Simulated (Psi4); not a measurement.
Single-point calculation of C2H5FZn

- system: C2H5FZn
- method: r2SCAN/cc-pVDZ, RKS (Psi4 1.11)

The geometry comes from this level: PBE0-D4/def2-TZVP.

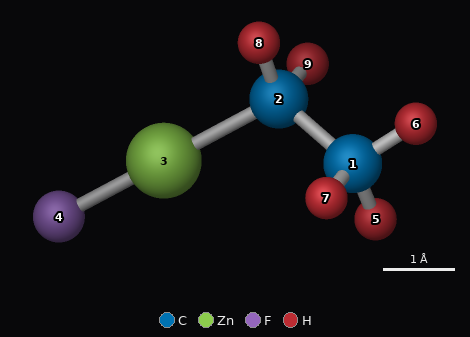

*The structure (ball-and-stick view, seen at a tilt; atoms are numbered from 1 in the order of the input). Sticks mark near contacts.*

Bond lengths as drawn: C–C 1.53 Å, C–H 1.09 Å, C–Zn 1.93 Å and F–Zn 1.76 Å.

The input (job.in):
```
memory 1600 MB

molecule geom {
  0 1
  C     -0.348200     1.090700    -0.034200
  C     -0.045900    -0.275800     0.575200
  Zn     0.696200    -1.573500    -0.642100
  F      1.372700    -2.758500    -1.749000
  H     -1.073500     1.025600    -0.848700
  H     -0.765500     1.771900     0.714500
  H      0.548000     1.567500    -0.438100
  H      0.658500    -0.177700     1.406900
  H     -0.953700    -0.716500     0.998600
  symmetry c1
}

set {
  basis cc-pVDZ
  reference rks
  scf_type df
  guess sad
}

energy_value, wavefunction = energy('r2scan', return_wfn=True)
```

Run on 1 thread of Intel Xeon (Granite Rapids), 16 GiB of memory available, shared host.

Launch command:
```bash
psi4 job.in job.out -n 1
```

What the program printed:
```
Psi4 1.11 release

   => Loading Basis Set <=

    Name: CC-PVDZ
    Role: ORBITAL
    Keyword: BASIS

         ---------------------------------------------------------
                                   SCF
                              RKS Reference
                        1 Threads,   1525 MiB Core
         ---------------------------------------------------------

  ==> Geometry <==

    Molecular point group: c1
    Full point group: C1

    Geometry (in Angstrom), charge = 0, multiplicity = 1:

       Center              X                  Y                   Z               Mass
    ------------   -----------------  -----------------  -----------------  -----------------
         C           -0.922109757530     2.338596722646     0.554703502895    12.000000000000
         C           -0.619809757530     0.972096722646     1.164103502895    12.000000000000
         ZN           0.122290242470    -0.325603277354    -0.053196497105    63.929142010000
         F            0.798790242470    -1.510603277354    -1.160096497105    18.998403162730
         H           -1.647409757530     2.273496722646    -0.259796497105     1.007825032230
         H           -1.339409757530     3.019796722646     1.303403502895     1.007825032230
         H           -0.025909757530     2.815396722646     0.150803502895     1.007825032230
         H            0.084590242470     1.070196722646     1.995803502895     1.007825032230
         H           -1.527609757530     0.531396722646     1.587503502895     1.007825032230

  Running in c1 symmetry.

  Rotational constants: A =      0.83298  B =      0.07572  C =      0.07122 [cm^-1]
  Rotational constants: A =  24972.14781  B =   2269.92406  C =   2135.25455 [MHz]
  Nuclear repulsion =  246.179296709604728

  Charge       = 0
  Multiplicity = 1
  Electrons    = 56
  Nalpha       = 28
  Nbeta        = 28

  ==> Algorithm <==

  SCF Algorithm Type is DF.
  DIIS enabled.
  MOM disabled.
  Fractional occupation disabled.
  Guess Type is SAD.
  Energy threshold   = 1.00e-06
  Density threshold  = 1.00e-06
  Integral threshold = 1.00e-12

  ==> Primary Basis <==

  Basis Set: CC-PVDZ
    Blend: CC-PVDZ
    Number of shells: 48
    Number of basis functions: 110
    Number of Cartesian functions: 119
    Spherical Harmonics?: true
    Max angular momentum: 3

  ==> DFT Potential <==

   => LibXC <=

    Version 7.1.2

   => Composite Functional: R2SCAN <=

    r2SCAN Meta-GGA XC Functional  (0.1021/acs.jpclett.0c02405)

    Deriv               =              1
    GGA                 =           TRUE
    Meta                =           TRUE

    Exchange Hybrid     =          FALSE
    MP2 Hybrid          =          FALSE

   => Exchange Functionals <=

    1.0000   XC_MGGA_X_R2SCAN

   => Correlation Functionals <=

    1.0000   XC_MGGA_C_R2SCAN

   => LibXC Density Thresholds  <==

    XC_MGGA_C_R2SCAN:  1.00E-15
    XC_MGGA_X_R2SCAN:  1.00E-11

   => Molecular Quadrature <=

    Radial Scheme          =       TREUTLER
    Pruning Scheme         =           NONE
    Nuclear Scheme         =       TREUTLER

    Blocking Scheme        =         OCTREE
    BS radius alpha        =              1
    Pruning alpha          =              1
    Radial Points          =             75
    Spherical Points       =            302
    Total Points           =         194976
    Total Blocks           =           1513
    Max Points             =            256
    Max Functions          =            110
    Weights Tolerance      =       1.00E-15

   => Loading Basis Set <=

    Name: (CC-PVDZ AUX)
    Role: JKFIT
    Keyword: DF_BASIS_SCF

  ==> Integral Setup <==

  DFHelper Memory: AOs need 0.058 GiB; user supplied 0.058 GiB.
  SCF_SUBTYPE=INCORE selected. In-core MEM_DF algorithm will be used.
  Using in-core AOs.

  ==> MemDFJK: Density-Fitted J/K Matrices <==

    J tasked:                   Yes
    K tasked:                    No
    wK tasked:                   No
    Memory [MiB]:                59
    Algorithm:                 Core
    Schwarz Cutoff:           1E-12
    Mask sparsity (%):       2.1488
    Fitting Condition:        1E-10

   => Auxiliary Basis Set <=

  Basis Set: (CC-PVDZ AUX)
    Blend: CC-PVDZ-JKFIT + DEF2-UNIVERSAL-JKFIT
    Number of shells: 175
    Number of basis functions: 589
    Number of Cartesian functions: 745
    Spherical Harmonics?: true
    Max angular momentum: 6

  Cached 50.0% of DFT collocation blocks in 0.643 [GiB].

  Minimum eigenvalue in the overlap matrix is 2.4753946438E-03.
  Reciprocal condition number of the overlap matrix is 3.9952513141E-04.
    Using symmetric orthogonalization.

  ==> Pre-Iterations <==

  SCF Guess: Superposition of Atomic Densities via on-the-fly atomic UHF (no occupation information).

   -------------------------
    Irrep   Nso     Nmo
   -------------------------
     A        110     110
   -------------------------
    Total     110     110
   -------------------------

  ==> Iterations <==

                           Total Energy        Delta E     RMS |[F,P]|

   @DF-RKS iter SAD: -1955.31568257175104   -1.95532e+03   0.00000e+00
   @DF-RKS iter   1: -1955.64596701516166   -3.30284e-01   3.64240e-02 DIIS/ADIIS
   @DF-RKS iter   2: -1908.93833601960955    4.67076e+01   8.12803e-02 DIIS/ADIIS
   @DF-RKS iter   3: -1957.51089419960590   -4.85726e+01   2.08687e-02 DIIS/ADIIS
   @DF-RKS iter   4: -1958.30237447098011   -7.91480e-01   4.27764e-03 DIIS/ADIIS
   @DF-RKS iter   5: -1958.39518326601819   -9.28088e-02   2.37970e-03 DIIS/ADIIS
   @DF-RKS iter   6: -1958.42409704341003   -2.89138e-02   1.09239e-03 DIIS/ADIIS
   @DF-RKS iter   7: -1958.42931049052140   -5.21345e-03   3.22728e-04 DIIS/ADIIS
   @DF-RKS iter   8: -1958.42979527776720   -4.84787e-04   7.25487e-05 DIIS
   @DF-RKS iter   9: -1958.42981689548606   -2.16177e-05   1.96756e-05 DIIS
   @DF-RKS iter  10: -1958.42981909438959   -2.19890e-06   5.74037e-06 DIIS
   @DF-RKS iter  11: -1958.42981926048014   -1.66091e-07   8.11208e-07 DIIS
  Energy and wave function converged.

  ==> Post-Iterations <==

   Electrons on quadrature grid:
      Ntotal   =   56.0000547113 ; deviation = 5.471e-05

    Orbital Energies [Eh]
    ---------------------

    Doubly Occupied:

       1A   -346.715824     2A    -42.049546     3A    -37.000189
       4A    -37.000052     5A    -36.996574     6A    -24.424450
       7A    -10.050725     8A    -10.048882     9A     -4.788348
      10A     -3.163774    11A     -3.163478    12A     -3.157593
      13A     -1.044047    14A     -0.725305    15A     -0.586035
      16A     -0.458807    17A     -0.449263    18A     -0.444948
      19A     -0.439561    20A     -0.439532    21A     -0.407321
      22A     -0.387922    23A     -0.347309    24A     -0.328296
      25A     -0.321218    26A     -0.292058    27A     -0.291390
      28A     -0.258134

    Virtual:

      29A     -0.034464    30A     -0.011216    31A     -0.006809
      32A      0.069333    33A      0.112285    34A      0.117190
      35A      0.130483    36A      0.136214    37A      0.156367
      38A      0.173936    39A      0.195045    40A      0.195932
      41A      0.233562    42A      0.376095    43A      0.407647
      44A      0.433620    45A      0.447106    46A      0.488112
      47A      0.497884    48A      0.539181    49A      0.557731
      50A      0.624329    51A      0.661233    52A      0.666911
      53A      0.691084    54A      0.704928    55A      0.722735
      56A      0.731943    57A      0.748616    58A      0.970068
      59A      1.015520    60A      1.058451    61A      1.070636
      62A      1.107391    63A      1.157952    64A      1.168171
      65A      1.196861    66A      1.268190    67A      1.320312
      68A      1.358880    69A      1.397915    70A      1.428635
      71A      1.429181    72A      1.602972    73A      1.627330
      74A      1.634917    75A      1.649347    76A      1.691269
      77A      1.701721    78A      1.709966    79A      1.733270
      80A      1.769787    81A      1.926984    82A      1.973484
      83A      2.012124    84A      2.082888    85A      2.189144
      86A      2.247448    87A      2.280753    88A      2.391012
      89A      2.477070    90A      2.537791    91A      2.566137
      92A      2.593570    93A      2.658191    94A      3.526645
      95A      3.538131    96A      3.596499    97A      3.600739
      98A      3.650929    99A      3.654821   100A      3.829539
     101A      3.843798   102A      3.882619   103A      4.103095
     104A      5.374849   105A      5.374933   106A      5.380871
     107A      5.382004   108A      5.417325   109A      5.418332
     110A      5.584458

    Final Occupation by Irrep:
              A
    DOCC [    28 ]
    NA   [    28 ]
    NB   [    28 ]

  @DF-RKS Final Energy: -1958.42981926048014

   => Energetics <=

    Nuclear Repulsion Energy =            246.1792967096047278
    One-Electron Energy =               -3218.5658131335676444
    Two-Electron Energy =                1108.2482336284342637
    DFT Exchange-Correlation Energy =     -94.2915364649515908
    Empirical Dispersion Energy =           0.0000000000000000
    VV10 Nonlocal Energy =                  0.0000000000000000
    Total Energy =                      -1958.4298192604801443

Computation Completed

Properties will be evaluated at   0.000000,   0.000000,   0.000000 [a0]

Properties computed using the SCF density matrix

 Multipole Moments:

 ------------------------------------------------------------------------------------
     Multipole            Electronic (a.u.)      Nuclear  (a.u.)        Total (a.u.)
 ------------------------------------------------------------------------------------

 L = 1.  Multiply by 2.5417464519 to convert [e a0] to [Debye]
 Dipole X            :          4.9753848           -5.3846733           -0.4092885
 Dipole Y            :        -11.0089283           11.7369311            0.7280028
 Dipole Z            :         -5.1156721            5.7708384            0.6551663
 Magnitude           :                                                    1.0614839

 ------------------------------------------------------------------------------------

	total time  =         24 seconds =       0.40 minutes

    Psi4 run time: 0:00:24.17
```

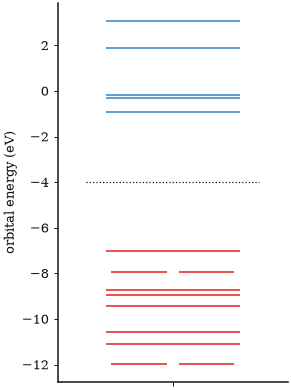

*Orbital energies near the frontier; the dotted line parts filled from empty levels, and levels within 0.02 eV of each other stand side by side.*

Highest filled −7.02 eV, lowest empty −0.94 eV, 6.08 eV apart.

Summary:

```json
{"quantity": "outcome", "value": "converged"}
{"quantity": "total energy", "value": "−1958.429819 hartree"}
{"quantity": "basis functions", "value": "110"}
{"quantity": "HOMO", "value": "−7.02 eV"}
{"quantity": "LUMO", "value": "−0.94 eV"}
{"quantity": "dipole moment", "value": "2.70 D"}
{"quantity": "wall time", "value": "26 s"}
{"quantity": "peak memory", "value": "1.4 GiB"}
```
